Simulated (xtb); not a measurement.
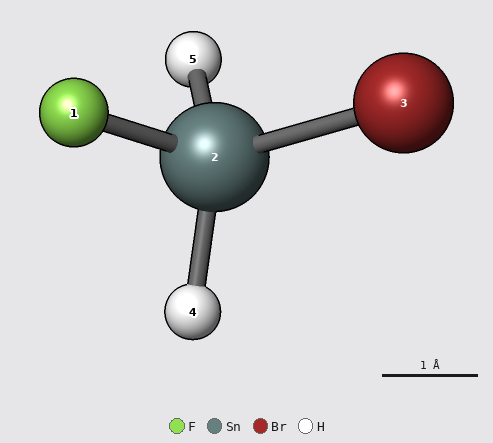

Fig. 1: The structure as given in the input (ball-and-stick view, seen at a tilt; atoms are numbered from 1 in the order of the input). Sticks mark near contacts.

## Run report: SnH2BrF, frequency calculation

SnH2BrF, computed with GFN1-xTB (xtb 6.7.1 later snapshot).

The geometry was optimised with GFN1-xTB.

**Input (start.xyz)**
```
5

F      1.20035500    -1.20530200     0.50569800
Sn    -0.13010300     0.09746000     0.15228200
Br    -0.07071500     0.43335900    -2.29101500
H     -1.48031400    -0.70967200     0.64874800
H      0.48077700     1.38415500     0.98429700
```

**File detailed.inp**
```
$hess
   sccacc=0.005
$end
```

Launched with:
```bash
xtb start.xyz --hess -I detailed.inp --gfn 1 > xtb.out
```

**The program's output**
```
* xtb version 6.7.1
   ID    Z sym.   atoms
    1    9 F      1
    2   50 Sn     2
    3   35 Br     3
    4    1 H      4, 5

           -------------------------------------------------
          |                Calculation Setup                |
           -------------------------------------------------

          program call               : xtb start.xyz --hess -I detailed.inp --gfn 1
          coordinate file            : start.xyz
          omp threads                :                     1

           -------------------------------------------------
          |                 G F N 1 - x T B                 |
           -------------------------------------------------

      * Hamiltonian:
        H0-scaling (s, p, d)           1.850000    2.250000    2.000000
        zeta-weighting                 0.000000
      * Dispersion:
        s8                             2.400000
        a1                             0.630000
        a2                             5.000000
        s9                             0.000000
      * Repulsion:
        kExp                           1.500000
        rExp                           1.000000
      * Coulomb:
        alpha                          2.000000
        third order                    atomic
        anisotropic                    false
      * Halogen bond correction:
        rad-scale                      1.300000
        damping                        0.440000

          ...................................................
          :                      SETUP                      :
          :.................................................:
          :  # basis functions                  28          :
          :  # atomic orbitals                  26          :
          :  # shells                           12          :
          :  # electrons                        20          :
          :  # halogen bonds                     0          :
          :  max. iterations                   250          :
          :  Hamiltonian                  GFN1-xTB          :
          :  restarted?                      false          :
          :  GBSA solvation                  false          :
          :  PC potential                    false          :
          :  electronic temp.          300.0000000     K    :
          :  accuracy                    1.0000000          :
          :  -> integral cutoff          0.2500000E+02      :
          :  -> integral neglect         0.1000000E-07      :
          :  -> SCF convergence          0.1000000E-05 Eh   :
          :  -> wf. convergence          0.2000000E-04 e    :
          :  Broyden damping             0.4000000          :
          :  net charge                          0          :
          :  unpaired electrons                  0          :
          ...................................................

 iter      E             dE          RMSdq      gap      omega  full diag
   1    -12.4326751 -0.124327E+02  0.483E+00    3.65       0.0  T
   2    -12.5441086 -0.111434E+00  0.410E+00    4.46       1.0  T
   3    -12.6432622 -0.991536E-01  0.170E+00    5.10       1.0  T
   4    -12.6418116  0.145063E-02  0.806E-01    4.52       1.0  T
   5    -12.6489302 -0.711860E-02  0.150E-01    4.87       1.0  T
   6    -12.6490778 -0.147581E-03  0.453E-02    4.85       1.0  T
   7    -12.6490985 -0.207270E-04  0.937E-04    4.83      47.7  T
   8    -12.6490985  0.231694E-07  0.153E-03    4.83      29.3  T
   9    -12.6490985 -0.242289E-07  0.533E-05    4.83     839.5  T
  10    -12.6490985 -0.236327E-10  0.192E-05    4.83    2330.0  T

   *** convergence criteria satisfied after 10 iterations ***

         #    Occupation            Energy/Eh            Energy/eV
      -------------------------------------------------------------
         1        2.0000           -0.9453580             -25.7245
       ...           ...                  ...                  ...
         4        2.0000           -0.5165086             -14.0549
         5        2.0000           -0.5019058             -13.6576
         6        2.0000           -0.4958295             -13.4922
         7        2.0000           -0.4828634             -13.1394
         8        2.0000           -0.4740263             -12.8989
         9        2.0000           -0.4533564             -12.3365
        10        2.0000           -0.4508802             -12.2691 (HOMO)
        11                         -0.2733315              -7.4377 (LUMO)
        12                         -0.2019769              -5.4961
        13                         -0.1602734              -4.3613
        14                         -0.1481000              -4.0300
        15                         -0.1084836              -2.9520
       ...                                ...                  ...
        26                          1.2872776              35.0286
      -------------------------------------------------------------
                  HL-Gap            0.1775487 Eh            4.8313 eV
             Fermi-level           -0.3621058 Eh           -9.8534 eV

 SCC (total)                   0 d,  0 h,  0 min,  0.004 sec
 SCC setup                      ...        0 min,  0.000 sec (  1.772%)
 Dispersion                     ...        0 min,  0.000 sec (  0.864%)
 classical contributions        ...        0 min,  0.000 sec (  0.154%)
 integral evaluation            ...        0 min,  0.001 sec ( 23.522%)
 iterations                     ...        0 min,  0.001 sec ( 38.298%)
 molecular gradient             ...        0 min,  0.001 sec ( 31.828%)
 printout                       ...        0 min,  0.000 sec (  3.246%)

         :::::::::::::::::::::::::::::::::::::::::::::::::::::
         ::                     SUMMARY                     ::
         :::::::::::::::::::::::::::::::::::::::::::::::::::::
         :: total energy             -12.629720878333 Eh    ::
         :: gradient norm              0.000004924574 Eh/a0 ::
         :: HOMO-LUMO gap              4.831345687875 eV    ::
         ::.................................................::
         :: SCC energy               -12.649098507120 Eh    ::
         :: -> electrostatic           0.029854366031 Eh    ::
         :: repulsion energy           0.020666636704 Eh    ::
         :: dispersion energy         -0.001289007917 Eh    ::
         :: halogen bond corr.         0.000000000000 Eh    ::
         :: add. restraining           0.000000000000 Eh    ::
         :: total charge              -0.000000000000 e     ::
         :::::::::::::::::::::::::::::::::::::::::::::::::::::

           -------------------------------------------------
          |                Numerical Hessian                |
           -------------------------------------------------
step length          :   0.00500
SCC accuracy         :   0.00500
Hessian scale factor :   1.00000
frozen atoms in %    :   0.00000    0
RMS gradient         :   0.00000
estimated CPU  time      0.00 min

writing file <hessian>, containing the non-mass-weighted Hessian matrix in atomic units (Eₕ/Bohr²).

 projected vibrational frequencies (cm⁻¹)
eigval :       -0.00    -0.00    -0.00     0.00     0.00     0.00
eigval :      108.10   302.40   377.27   451.91   470.33   552.34
eigval :      648.12  1825.58  1975.48
           -------------------------------------------------
          |                Property Printout                |
           -------------------------------------------------

    * Orbital Energies and Occupations

         #    Occupation            Energy/Eh            Energy/eV
      -------------------------------------------------------------
         1        2.0000           -0.9453581             -25.7245
         2        2.0000           -0.7636214             -20.7792
         3        2.0000           -0.7112231             -19.3534
         4        2.0000           -0.5165087             -14.0549
         5        2.0000           -0.5019059             -13.6576
         6        2.0000           -0.4958296             -13.4922
         7        2.0000           -0.4828635             -13.1394
         8        2.0000           -0.4740261             -12.8989
         9        2.0000           -0.4533561             -12.3364
        10        2.0000           -0.4508798             -12.2691 (HOMO)
        11                         -0.2733314              -7.4377 (LUMO)
        12                         -0.2019769              -5.4961
        13                         -0.1602735              -4.3613
        14                         -0.1480998              -4.0300
        15                         -0.1084835              -2.9520
        16                         -0.1050247              -2.8579
        17                         -0.1020725              -2.7775
        18                         -0.0923256              -2.5123
        19                         -0.0801832              -2.1819
        20                         -0.0331962              -0.9033
        21                          0.0478996               1.3034
       ...                                ...                  ...
        26                          1.2872775              35.0286
      -------------------------------------------------------------
                  HL-Gap            0.1775485 Eh            4.8313 eV
             Fermi-level           -0.3621056 Eh           -9.8534 eV

  Mulliken/CM5 charges         n(s)   n(p)   n(d)
     1     -0.33978 -0.37237   1.819  5.520  0.000
     2      0.24633  0.15969   1.895  1.512  0.347
     3     -0.06488 -0.05467   1.963  5.124 -0.022
     4      0.07916  0.13368   0.921  0.000  0.000
     5      0.07916  0.13368   0.921  0.000  0.000

Wiberg/Mayer (AO) data.
largest (>0.10) Wiberg bond orders for each atom

 ---------------------------------------------------------------------------
     #   Z sym  total        # sym  WBO       # sym  WBO       # sym  WBO
 ---------------------------------------------------------------------------
     1   9      1.112 --     2      0.887
     2  50      3.027 --     3      0.912     1      0.887     4      0.614
                             5      0.614
     3  35      1.253 --     2      0.912     5      0.135     4      0.135
     4   1      0.997 --     2      0.614     5      0.170     3      0.135
     5   1      0.997 --     2      0.614     4      0.170     3      0.135
 ---------------------------------------------------------------------------

Topologies differ in total number of bonds
Writing topology from bond orders to xtbtopo.mol

 dipole moment from electron density (au)
     X       Y       Z
  -1.2346   1.0386   0.7344  total (Debye):    4.506

           -------------------------------------------------
          |               Frequency Printout                |
           -------------------------------------------------
 projected vibrational frequencies (cm⁻¹)
eigval :       -0.00    -0.00    -0.00     0.00     0.00     0.00
eigval :      108.10   302.40   377.27   451.91   470.33   552.34
eigval :      648.12  1825.58  1975.48
 reduced masses (amu)
    1:     28.28    2:     44.31    3:     19.56    4:     38.52    5:     32.21    6:      8.61
    7:     22.17    8:     42.69    9:      1.10   10:      1.04   11:     17.80   12:      1.05
   13:      1.02   14:      1.01   15:      1.02
 IR intensities (km·mol⁻¹)
    1:      0.94    2:      1.59    3:      2.63    4:      0.30    5:      0.17    6:     11.45
    7:     14.78    8:     14.56    9:     44.06   10:      0.03   11:    126.86   12:     42.75
   13:    187.53   14:    218.72   15:    859.21
 Raman intensities (Ä⁴*amu⁻¹)
    1:      0.00    2:      0.00    3:      0.00    4:      0.00    5:      0.00    6:      0.00
    7:      0.00    8:      0.00    9:      0.00   10:      0.00   11:      0.00   12:      0.00
   13:      0.00   14:      0.00   15:      0.00
 output can be read by thermo (or use thermo option).
 writing <g98.out> molden fake output.
Molecule has the following symmetry elements: (sigma)
It seems to be the Cs point group
 recommended (thermochemical) frequency scaling factor: 1.0
           -------------------------------------------------
          |             Thermodynamic Functions             |
           -------------------------------------------------

cs  symmetry found (for desy threshold:  0.10E+00) used in thermo

          ...................................................
          :                      SETUP                      :
          :.................................................:
          :  # frequencies                           9      :
          :  # imaginary freq.                       0      :
          :  linear?                             false      :
          :  only rotor calc.                    false      :
          :  symmetry                               cs      :
          :  rotational number                       1      :
          :  scaling factor                  1.0000000      :
          :  rotor cutoff                   50.0000000 cm⁻¹ :
          :  imag. cutoff                  -20.0000000 cm⁻¹ :
          :.................................................:

    mode    ω/cm⁻¹     T·S(HO)/kcal·mol⁻¹    T·S(FR)/kcal·mol⁻¹   T·S(vib)
   ------------------------------------------------------------------------
       1    108.10    -0.98473 ( 95.62%)    -0.82797 (  4.38%)    -0.97787
   ------------------------------------------------------------------------

   temp. (K)  partition function   enthalpy   heat capacity  entropy
                                   cal/mol     cal/K/mol   cal/K/mol   J/K/mol
 298.15  VIB   5.41                 1445.234      9.863      8.178
         ROT  0.210E+06              888.727      2.981     27.333
         INT  0.113E+07             2333.962     12.844     35.511
         TR   0.996E+26             1481.212      4.968     42.063
         TOT                        3815.1741    17.8119    77.5747   324.5724

       T/K    H(0)-H(T)+PV         H(T)/Eh          T*S/Eh         G(T)/Eh
   ------------------------------------------------------------------------
    298.15    0.607987E-02    0.213699E-01    0.368582E-01   -0.154883E-01
   ------------------------------------------------------------------------

         :::::::::::::::::::::::::::::::::::::::::::::::::::::
         ::                  THERMODYNAMIC                  ::
         :::::::::::::::::::::::::::::::::::::::::::::::::::::
         :: total free energy         -12.645209219950 Eh   ::
         ::.................................................::
         :: total energy              -12.629720878336 Eh   ::
         :: zero point energy           0.015290013941 Eh   ::
         :: G(RRHO) w/o ZPVE           -0.030778355555 Eh   ::
         :: G(RRHO) contrib.           -0.015488341615 Eh   ::
         :::::::::::::::::::::::::::::::::::::::::::::::::::::

           -------------------------------------------------
          | TOTAL ENERGY              -12.629720878336 Eh   |
          | TOTAL ENTHALPY            -12.608350997535 Eh   |
          | TOTAL FREE ENERGY         -12.645209219950 Eh   |
          | GRADIENT NORM               0.000004474814 Eh/α |
          | HOMO-LUMO GAP               4.831339328128 eV   |
           -------------------------------------------------

------------------------------------------------------------------------
------------------------------------------------------------------------
 total:
 *  cpu-time:     0 d,  0 h,  0 min,  0.100 sec
 * ratio c/w:     1.000 speedup
 SCF:
 *  cpu-time:     0 d,  0 h,  0 min,  0.004 sec
 * ratio c/w:     1.000 speedup
 analytical hessian:
 *  cpu-time:     0 d,  0 h,  0 min,  0.091 sec
 * ratio c/w:     1.000 speedup
```

**File vibspectrum**
```
$vibrational spectrum
#  mode     symmetry     wave number   IR intensity    selection rules
#                         cm**(-1)      (km*mol⁻¹)        IR
     1                      -0.00         0.00000          -
     2                      -0.00         0.00000          -
     3                      -0.00         0.00000          -
     4                       0.00         0.00000          -
     5                       0.00         0.00000          -
     6                       0.00         0.00000          -
     7        a            108.10        14.78164         YES
     8        a            302.40        14.56376         YES
     9        a            377.27        44.06460         YES
    10        a            451.91         0.02985         YES
    11        a            470.33       126.86495         YES
    12        a            552.34        42.74593         YES
    13        a            648.12       187.53112         YES
    14        a           1825.58       218.72350         YES
    15        a           1975.48       859.20843         YES
$end
```

**Standard error**
```
normal termination of xtb
```

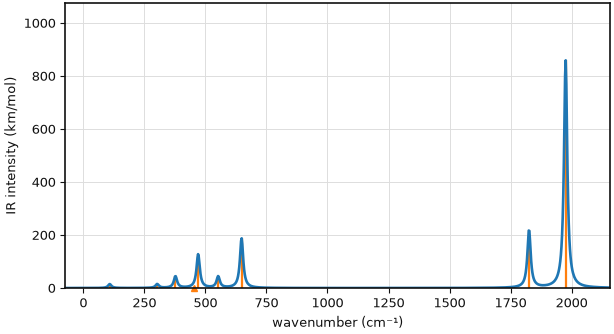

Fig. 2: Harmonic infrared spectrum, unscaled: sticks (degenerate modes added up, dark ones marked on the axis) with a Lorentzian envelope of 16 cm⁻¹ full width, scaled to the tallest stick. 9 modes from 108 to 1975 cm⁻¹, none imaginary. The strongest line is at 1975 cm⁻¹ (859 km/mol). All modes, in cm⁻¹ (km/mol): 108 (14.8), 302 (14.6), 377 (44), 452 (0.0), 470 (127), 552 (43), 648 (188), 1826 (219), 1975 (859).

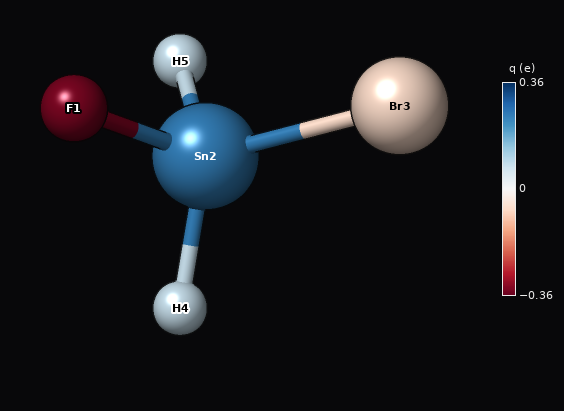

Fig. 3: Mulliken charges, as the colour of each atom (ball-and-stick view, seen at a tilt; atoms are numbered from 1 in the order of the input). By element: F −0.34, Sn +0.25, Br −0.06 and H +0.08 e.

**Summary**

| quantity | value |
| --- | --- |
| outcome | converged |
| electrons treated | 20 |
| total energy | −12.629721 hartree |
| dispersion energy | −0.001289 hartree |
| basis functions | 28 |
| HOMO | −12.27 eV |
| LUMO | −7.44 eV |
| zero-point energy | 0.015290 hartree |
| dipole moment | 4.51 D |
| wavenumbers, lowest and highest | 108 and 1975 cm⁻¹ |
| hardware | 1 thread of Arm Neoverse V1, 24 GiB of memory available, shared host |
| peak memory | 0.073 GiB |
